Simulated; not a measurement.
# BF2H3S (built from SMILES FBF.S): search for a transition state

Wanted: the transition state of a four-centre ligand exchange (form B1–S6, H2–H5 and break B1–H2, H5–S6). The guess is relaxed with those distances held, a saddle search follows, and vibrations and two downhill relaxations check it.

Computed with an electronic-structure code, Gaussian basis. Level: PBE0-D4, def2-SVP first, then def2-TZVP.

129 further runs of the same task are left out: 1 that didn't finish, 128 set aside as unsound or not needed.

### Step 1. The starting structure

The guess: 7 atoms, charge 0, spin multiplicity 1.

Atoms are counted from 1 here; the program's logs count them from 0.

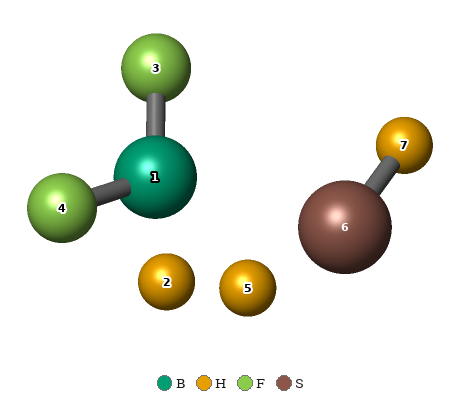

As it starts; boron teal, hydrogen amber, fluorine green, sulfur brown; atoms are numbered from 1 in the order of the file.

Geometry (Å):

| atom | x (Å) | y (Å) | z (Å) |
| --- | --- | --- | --- |
| B1 | -0.3955 | -0.6038 | -0.0374 |
| H2 | 1.0802 | -0.8578 | 0.2059 |
| F3 | -0.6008 | -0.7190 | -1.3330 |
| F4 | -1.0647 | -1.3235 | 0.8303 |
| H5 | 0.9895 | 0.0944 | 0.4276 |
| S6 | -0.1242 | 1.4977 | 0.5725 |
| H7 | 0.1155 | 1.9119 | -0.6658 |

Distances that are to change: B1–S6 2.20 Å, H2–H5 0.98 Å, B1–H2 1.52 Å, H5–S6 1.80 Å.

### Step 2. Constrained relaxation of the guess

Contents of hold/in.yaml:

```yaml
crystal:
  periodic: [false, false, false]
  atoms:
    - {symbol: B, position_ang: [-0.395500, -0.603800, -0.037400]}
    - {symbol: H, position_ang: [1.080200, -0.857800, 0.205900]}
    - {symbol: F, position_ang: [-0.600800, -0.719000, -1.333000]}
    - {symbol: F, position_ang: [-1.064700, -1.323500, 0.830300]}
    - {symbol: H, position_ang: [0.989500, 0.094400, 0.427600]}
    - {symbol: S, position_ang: [-0.124200, 1.497700, 0.572500]}
    - {symbol: H, position_ang: [0.115500, 1.911900, -0.665800]}
basis:
  gaussian: {orbitals: def2-SVP}
hamiltonian: {xc: pbe0, dispersion: d4}
relax: {f_tol: 0.08, max_steps: 120, escape_saddle: false, constraints: [{distance: [0, 5]}, {distance: [1, 4]}, {distance: [0, 1]}, {distance: [4, 5]}]}
```

Started as:

```bash
dft run in.yaml --threads 2 --pin off --events-out ev --progress --plain --max-ram 4352MiB
```

After this run come: Force constants to start from; Saddle search in the small basis; Saddle search in triple zeta; Vibrations at the point found; Relaxing after a step of 0.30 Å one way along the mode; Relaxing after a step of 0.30 Å the other way along the mode.

Q: Predict the outcome of this session. Wanted: imaginary mode; barrier from the start side; barrier from the end side; energy of the step; pairs that change; zero-point energy at the saddle.

The runs gave:

```
                       quantity                                                   value
                 imaginary mode                                              1090i cm⁻¹
    barrier from the start side                                                1.213 eV
      barrier from the end side                                                1.547 eV
             energy of the step                                               -0.333 eV
              pairs that change  B1–S6 formed, H2–H5 formed, B1–H2 broken, H5–S6 broken
zero-point energy at the saddle                                                0.937 eV
```

**Reading.** The point has a single imaginary mode (1090i cm⁻¹), as a transition state must. The two relaxations end on the structures that were planned. At PBE0-D4/def2-TZVP the electronic barrier is 1.213 eV, about 47 kT at 298 K, and the step runs 0.333 eV downhill. The barrier is thin enough for tunnelling; the leading (Wigner) term alone is a factor of 2.2 at 298 K. The ends are the nearest minima, not always the lowest complexes.

Cost: 136 of the runs behind this (inputs of 2 to 7 atoms) took 0.15 to 86 s of wall time each (median 2.4 s), on 2 threads of AMD EPYC 7R43. Among them: PBE0-D4/def2-TZVP relaxation (4 runs, 2 to 5 atoms), 0.2 to 13 s each; PBE0-D4/def2-SVP (2 runs, 7 atoms), 8 to 43 s each; PBE0-D4/def2-TZVP vibrational analysis (7 runs, 2 to 7 atoms), 0.3 to 86 s each; PBE0-D4/def2-TZVP (2 runs, 7 atoms), 43 to 56 s each. Each time covers all that its run computed. The hosts were shared, so the times are rough. The program was a development build.
